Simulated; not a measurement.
# W (fcc type): the cost of one run

Method: DFT, PBE, PAW with the program's default frozen-core files, scalar-relativistic.

1 further run of the same task is left out (it didn't finish).

**1. Starting point**

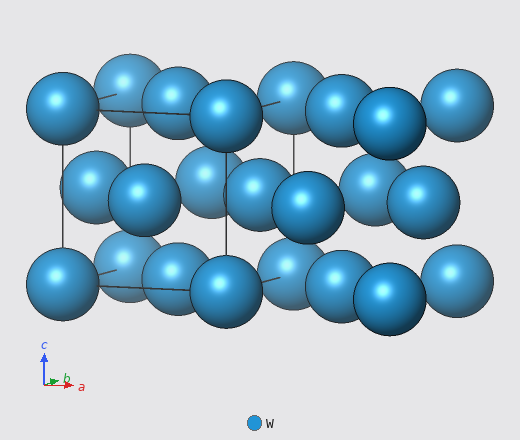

The starting structure, seen slightly off an axis (tungsten blue). 2×1×1 cells are drawn. Atoms on the faces are drawn again on the opposite ones. The cell drawn here is the conventional one.

As a file:

```cif
data_structure
_symmetry_space_group_name_H-M 'P 1'
_symmetry_Int_Tables_number 1
_cell_length_a 2.8369
_cell_length_b 2.8369
_cell_length_c 2.8369
_cell_angle_alpha 60.000
_cell_angle_beta 60.000
_cell_angle_gamma 60.000
_cell_volume 16.15
loop_
_atom_site_label
_atom_site_type_symbol
_atom_site_fract_x
_atom_site_fract_y
_atom_site_fract_z
_atom_site_occupancy
W1 W 0.00000 0.00000 0.00000 1
```

**2. Cell relaxed at zero pressure, PAW**

input.yaml

```yaml
crystal:
  lattice:
    - [0.0, 2.0060235071, 2.0060235071]
    - [2.0060235071, 0.0, 2.0060235071]
    - [2.0060235071, 2.0060235071, 0.0]
  atoms:
    - { symbol: W, position: [0.0, 0.0, 0.0] }
kpoints:
  mp_grid: { grid: [17, 17, 17] }
scf:
  occupations: { method: fermi_dirac, width: 0.1 }
hamiltonian:
  xc: pbe
  pseudopotentials: { kind: paw }
output:
  forces: true
  stress: true
  write_density: true
  write_potential: true
  elf: true
  volumetric_format: npy
relax:
  f_tol: 0.005
  max_steps: 40
  cell: {}
```

Started as:

```console
$ dft run input.yaml --threads 1 --pin off --max-ram 3584MiB --backend cpu --events-out ev --progress --plain --runs-dir out
```

Q: Estimate wall time and peak memory on 1 thread of Intel Xeon Platinum 8488C (Sapphire Rapids), shared host.

About 5.3 s, with a peak of 0.37 GiB.
